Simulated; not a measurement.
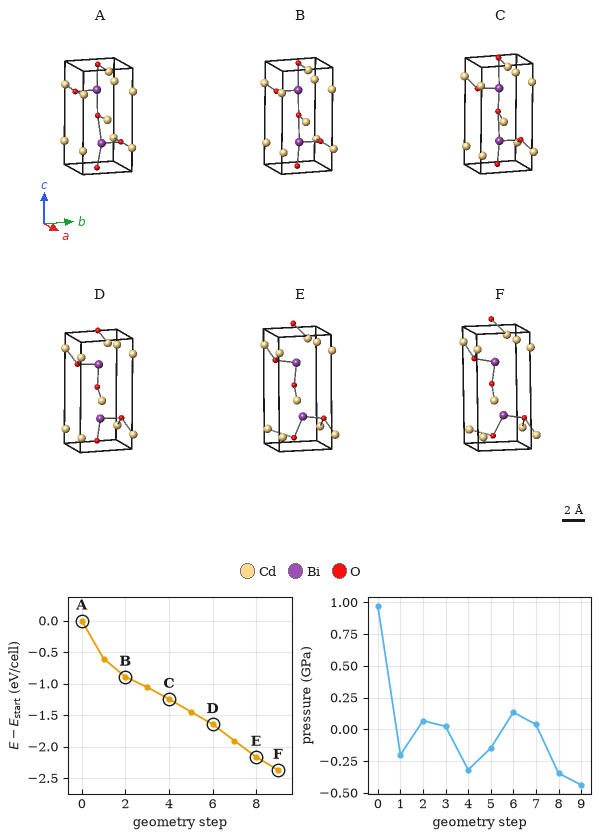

Frames of a relaxation of crystalline Cd2BiO2 (a generated structure, set up in P1) (coarse preliminary run), marked on the history of the run. Style: ball-and-stick. Shown: the cell of the calculation, slightly off an axis.

All numbers below come from an electronic-structure code, DFT PBE, scalar-relativistic, plane waves, PAW. Set-up: plane-wave cutoff 420 eV; k-point mesh 6 × 4 × 2; occupations gaussian; smearing width 0.2 eV; no spin polarisation; cell and atoms relaxed; force threshold 0.025 eV/Å; at most 60 steps.

Q: Describe the path.

A: The run was cut off at its time limit before the relaxation converged, so the last structure is only a point on the way. The atom that moves furthest relative to the cell is a Cd atom (1.38 Å roughly along [1 −2 −1]). Largest moves by element: Cd 1.38 Å, O 1.03 Å, Bi 0.47 Å. The drawn cell changes as follows: a 4.605 → 3.686 Å (−20.0 %), b 4.909 → 5.361 Å (+9.2 %), c 9.898 → 11.235 Å (+13.5 %), α 91.3° → 94.4°, β 89.0° → 87.7°, γ 89.4° → 91.9°; the volume changes by −1.1 %. Some distances before and after: Bi–O 2.382 → 4.111 Å, Cd–Cd 4.480 → 2.830 Å, Cd–O 3.966 → 2.339 Å, Bi–O 2.722 → 3.356 Å. New bonds form, among them: Cd–O (3.97 → 2.34 Å). Bonds break, among them: Bi–O (2.38 → 4.11 Å). Among the angles between lasting bonds that change: Cd–O–Cd 173.1° → 106.3°, O–Cd–O 173.1° → 106.3°, Cd–O–Cd 167.9° → 103.3°. The space group stays P1 (No. 1). The energy falls by 2.370 eV per cell of the calculation in 9 geometry steps. The largest force component goes from 2 to 0.84 eV/Å. Pressure: 0.97 GPa at the start and −0.44 GPa at the end. From step 0 to 2: a Cd atom moves most (0.35 Å), volume −1.5 %, energy −0.892 eV per cell of the calculation. From step 2 to 4: a Cd atom moves most (0.40 Å), volume +2.1 %, energy −0.352 eV per cell of the calculation. From step 4 to 6: a Cd atom moves most (0.42 Å), volume +0.5 %, energy −0.401 eV per cell of the calculation. From step 6 to 8: Cd and O atoms move most (0.40 Å), volume −1.0 %, energy −0.518 eV per cell of the calculation. From step 8 to 9: a Cd atom moves most (0.21 Å), volume −1.2 %, energy −0.208 eV per cell of the calculation.

| step | E − E(0), meV/atom | largest force component, eV/Å | pressure, GPa | volume, Å³/atom |
| --- | --- | --- | --- | --- |
| 0 | 0.00 | 1.9584 | 0.97 | 22.365 |
| 1 | -60.30 | 0.7792 | -0.20 | 22.034 |
| 2 | -89.17 | 0.3080 | 0.07 | 22.022 |
| 3 | -105.58 | 0.4195 | 0.02 | 22.268 |
| 4 | -124.35 | 0.4752 | -0.32 | 22.490 |
| 5 | -144.51 | 0.4629 | -0.15 | 22.532 |
| 6 | -164.43 | 0.4545 | 0.13 | 22.606 |
| 7 | -190.52 | 0.3709 | 0.04 | 22.534 |
| 8 | -216.26 | 0.2384 | -0.35 | 22.377 |
| 9 | -237.04 | 0.8351 | -0.44 | 22.110 |

Run time: the PBE cell relaxation behind this (10 atoms in its input) was stopped at its time limit after 7.8 min of wall time on one thread of Arm Neoverse V2, with a peak memory of 0.66 GiB. Command: `dft run input.yaml --threads 1 --pin off --max-ram 2560MiB --backend cpu --events-out ev --progress --plain --runs-dir out`. The host was shared, so the time is rough. The program was a development build.
